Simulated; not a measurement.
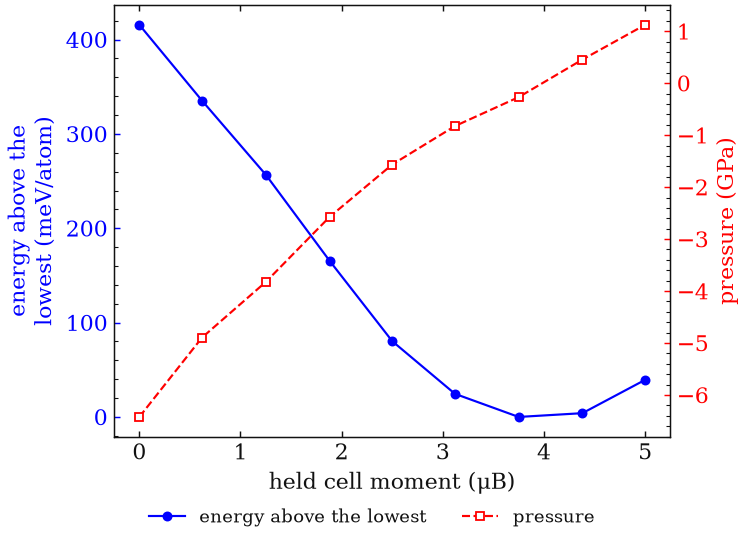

Plotted: energy above the lowest and pressure against held cell moment for MnSn₃, space group Fm-3m (No. 225) (cell built by us, not taken from a database).

Cell as given: a = 5.188 Å, b = 5.188 Å, c = 5.188 Å, α = 60.00°, β = 60.00°, γ = 60.00°; 4 atoms.

Computed with an electronic-structure code: fixed-spin-moment curve at fixed atoms: the total collinear moment of the cell is held, energies count from the lowest point of the curve, pressure is positive in compression; plane-wave DFT of a periodic cell. Level: PBE, collinear spin.

```csv
setting,value
cell charge,0 e
exact exchange fraction,0
potentials,PAW default
wave cutoff,420 eV
k mesh,10x10x10
k shift,none
occupation rule,Gaussian
occupation width,0.1 eV
```

The numbers behind the figure:

```
held cell moment (μB)  energy above the lowest (meV/atom)  pressure (GPa)
                 0.00                                 416          -6.423
                 0.62                                 335          -4.895
                 1.25                                 257          -3.825
                 1.88                                 166          -2.575
                 2.50                                  80          -1.565
                 3.12                                  25          -0.825
                 3.75                                   0          -0.268
                 4.38                                   4           0.455
                 5.00                                  39           1.124
```

Keep in mind: one run started without moments.

Timing: 9 timed runs behind this (PBE single point; inputs of 4 atoms) needed 27 to 71 s of wall time each (median 53 s), on one thread of Intel Xeon at 2.5 GHz (Skylake/Cascade Lake). Launch command: `dft run input.yaml --threads 1 --pin off --max-ram 2560MiB --backend cpu --events-out ev --progress --plain --runs-dir out`. The hosts were shared, so the times are rough. The program was a development build.
